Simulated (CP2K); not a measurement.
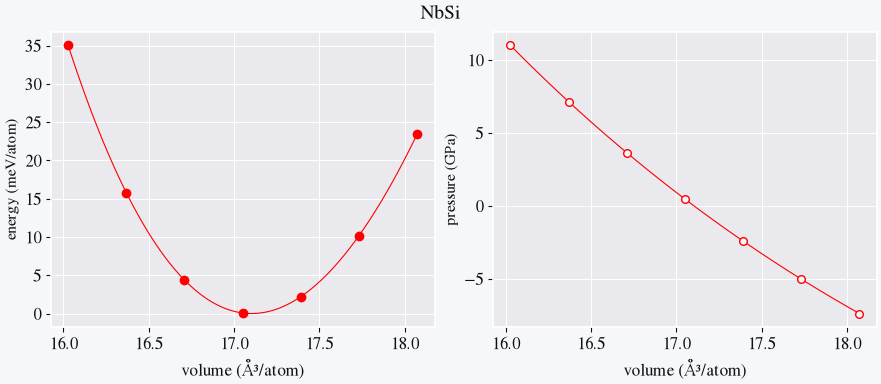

The plot gives the computed energy and pressure against volume for NbSi, space group Fm-3m (No. 225) (cell built by us, not taken from a database).

Cell as given: a = 3.640 Å, b = 3.640 Å, c = 3.640 Å, α = 60.00°, β = 60.00°, γ = 60.00°; 2 atoms.

Calculation (CP2K 2026.2): DFT in Gaussian orbitals with a plane-wave density, no spin polarisation; energies at scaled volumes of the given cell, shape and fractions fixed, counted from the fit's minimum, third-order Birch-Murnaghan fit. Level: PBE.

- k mesh: 9×9×9
- occupations: Fermi–Dirac
- smearing width: 0.05 eV
- potentials: GTH PBE with UZH TZVP basis
- density cutoff: 6123 eV
- program settings: ngrids 4, basis sets Nb TZVP-MOLOPT-PBE-GTH-q13, basis sets Si TZVP-MOLOPT-PBE-GTH-q4, cutoff ry 450 Ry, rel cutoff ry 60 Ry

### How stiff is the solid, and where is its volume at rest?

A third-order Birch–Murnaghan fit gives V0 = 17.10 Å³/atom, B0 = 149 GPa and B′ = 3.9.

### What does the pressure do across the range?

It falls from 11.00 GPa at volume 16.03 Å³/atom to −7.39 GPa at 18.07 Å³/atom, and changes sign near 17.11 Å³/atom.

Timing: the PBE equation of state behind this (2 atoms in its input) needed 19 min (wall time) on one thread of Intel Xeon Platinum 8259CL (Skylake/Cascade Lake). The host was shared with other jobs, which can slow a run.
